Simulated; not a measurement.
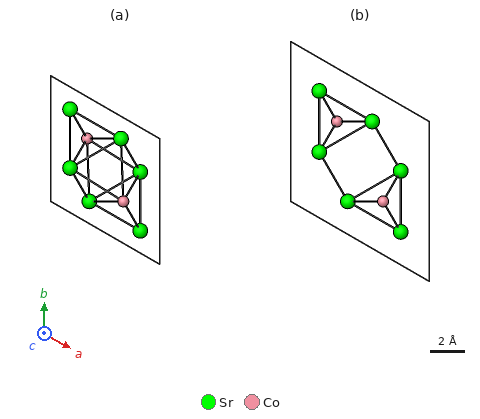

The structure of crystalline Sr3Co (built on the Ni3Sn (D0_19)_194 type) before (left) and after (right) a relaxation, at one scale.

Style: ball-and-stick. Shown: the cell of the calculation, along the c axis.

Case: Ni3Sn (D0_19) type (P6_3/mmc, No. 194).

Level of theory: DFT PBE, scalar-relativistic, plane waves, PAW.

The input:
```yaml
crystal:
  lattice:
    - [7.5542416697, 0.0, 0.0]
    - [-3.7771208349, 6.5421651923, 0.0]
    - [0.0, 0.0, 5.753715667]
  atoms:
    - { symbol: Sr, position: [0.8226948569, 0.6453897137, 0.25] }
    - { symbol: Sr, position: [0.1773051431, 0.8226948569, 0.75] }
    - { symbol: Sr, position: [0.3546102863, 0.1773051431, 0.25] }
    - { symbol: Sr, position: [0.1773051431, 0.3546102863, 0.75] }
    - { symbol: Sr, position: [0.8226948569, 0.1773051431, 0.25] }
    - { symbol: Sr, position: [0.6453897137, 0.8226948569, 0.75] }
    - { symbol: Co, position: [0.3333333333, 0.6666666667, 0.25], spin: 1.67 }
    - { symbol: Co, position: [0.6666666667, 0.3333333333, 0.75], spin: 1.67 }
basis:
  ecutwfc: 420
kpoints:
  mp_grid: { grid: [6, 6, 8] }
hamiltonian:
  xc: pbe
scf:
  occupations: { method: gaussian, width: 0.1 }
output:
  forces: true
  stress: true
  eigenvalues: true
  populations: true
magnetization:
  spin_polarized: true
relax:
  adjacent_minimum: "off"
  f_tol: 0.01
  max_steps: 80
  cell: { stress_tol: 0.05 }
```

Launched with:
```bash
dft run input.yaml --threads 1 --pin off --max-ram 2560MiB --backend cpu --events-out ev --progress --plain --runs-dir out
```

Q: Describe what moved and what it gained.

A: The run was cut off at its time limit before the relaxation converged, so the last structure is only a point on the way. After 13 accepted moves (15 points after the start) the energy has fallen by 0.523 eV per cell of the calculation. Largest force component: 0.022 eV/Å at the start, 0.005 eV/Å at the end. The pressure goes from 0.23 to 0.00 GPa. The line search rejected the trial step at point 8 of the run. The SCF was repeated once at an unchanged geometry on a basis and grid sized afresh for the cell, which shifted the energy by 99.1 meV per cell of the calculation at most. The largest moves relative to the cell, 0.48 Å, are those of Sr1, Sr2, Sr3, Sr4, Sr5 and Sr6. Sr2 goes along [1 −1 0]. Co stays in place. The volume changes by +17.8 %, with a = b 7.554 → 9.613 Å (+27.3 %), c 5.754 → 4.186 Å (−27.2 %). Some distances before and after: Sr1–Co7 3.780 → 4.851 Å, Sr1–Co8 3.528 → 2.979 Å, Sr1–Sr2 3.696 → 4.018 Å, Sr1–Sr3 3.536 → 3.672 Å. Among the angles between lasting bonds that change: Sr2–Co7–Sr2 109.3° → 89.3°, Sr2–Co7–Sr4 60.2° → 76.1°, Sr2–Co7–Sr4 146.4° → 138.3°. The space group stays P6_3/mmc (No. 194). The program noted that the starting moments weren't kept.

Time and hardware: the PBE cell relaxation behind this (8 atoms in its input) was stopped at its time limit after 33 min of wall time on one thread of Arm Neoverse V2, with a peak memory of 1.2 GiB. The host was shared, so the time is rough. The program was a development build.
